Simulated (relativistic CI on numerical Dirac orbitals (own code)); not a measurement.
# Er³⁺: relativistic CI calculation

- system: Er³⁺.
- method: Dirac-Coulomb-Breit CI, KLI orbitals optimised for each configuration, model QED (radiative potential, 1s self-energy scaled to tabulated hydrogen-like ionisation energies), multiplet model of core-to-valence dipole absorption in a parametric crystal field (relativistic CI on numerical Dirac orbitals, in-house)

## The input
```
atom Er  Z=68  charge=3  electrons=65
nucleus A=166  rms_radius_fm=5.2516
hamiltonian dirac-coulomb  breit=on  qed=on  c_scale=1
orbitals kli  potential=per-configuration
slater_scale 1
correlation none
mixing on
configurations
  [Xe] 4f11
  [Ar] 3d9 4s2 4p6 4d10 4f12 5s2 5p6
end
absorption M4,5 T=300 lorentz=0.9 gauss=0.4
crystal_field D3h B20=140 B40=290 B60=-470 B66=790
```

Hardware: 1 CPU thread, shared host.

The program writes its results to a structured record and prints no log; tables and figures of this report are taken from that record.

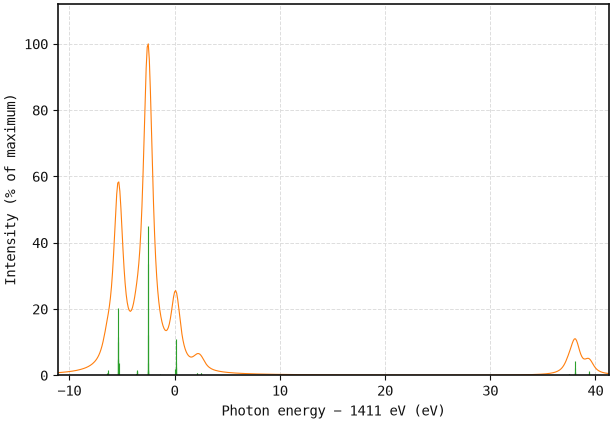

*M₄,₅ X-ray absorption of Er³⁺, [Xe] 4f¹¹, in a field of D3h symmetry with B20 = 140, B40 = 290, B60 = −470, B66 = 790 cm⁻¹ (Wybourne parameters). Sticks are the strongest transitions, on a scale of their own. Multiplet model: relativistic Dirac–Coulomb–Breit theory, one configuration a step, Slater integrals scaled by 1, 300 K, Voigt broadening (Lorentzian 0.9 eV, Gaussian 0.4 eV full widths), computed with a radial Dirac CI code.*

The main maxima lie at 1405.7 eV (58), 1408.5 eV (100), 1411.1 eV (26) and 1449.1 eV (11), heights in % of the largest; the centroid is at 1411.2 eV. The lower edge holds 0.92 of the intensity (branching ratio, edges parted at 1431 eV), and the core spin-orbit splitting of the orbitals is 42.8 eV. The ground state has S = 1.48.

## Summary

- outcome: converged
- CPU time: 1.1 s

## Notes

Limits: free-ion energies, so absolute edge positions are off by a few eV from solids.
